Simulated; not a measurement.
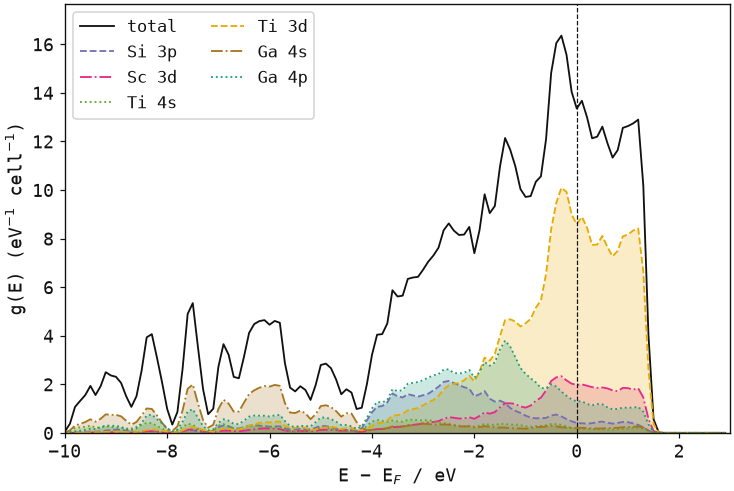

Density of states. Energies are counted from the Fermi level. The partial curves are projected on Löwdin-orthogonalised atomic shells.

The material is Li₂Sc₂Ti₅Ga₅Si₂, space group P1 (No. 1), 16 atoms in the cell; a = 5.66 Å, b = 5.90 Å, c = 9.67 Å, α = 98.57°, β = 97.92°, γ = 120.85°.

Method: DFT PBE, scalar-relativistic, plane waves, PAW, no spin polarisation, 7×7×4 k mesh, Gaussian smearing of 0.1 eV.

> What is the density of states at the Fermi level?

It is a metal. The density of states at the Fermi level is about 14 per eV and cell (mean within 0.25 eV), or 0.87 per atom.

> What carries the states at the Fermi level?

By projected weight, the states within 0.3 eV of the Fermi level are Ti 3d (65 %) and Sc 3d (15 %).

> Where is the tallest peak in the window, and which states make it?

The tallest peak in the window is at −0.3 eV; by projected weight it is Ti 3d (65 %) and Sc 3d (15 %).

The structure was built from a prototype or by substitution, so it need not be a known phase.

The PBE single point behind this (16 atoms in its input) needed 61 s of wall time on 4 threads of Intel Xeon 6975P-C (Granite Rapids), with a peak memory of 2 GiB. The host was shared, so the time is rough. The program was a development build.
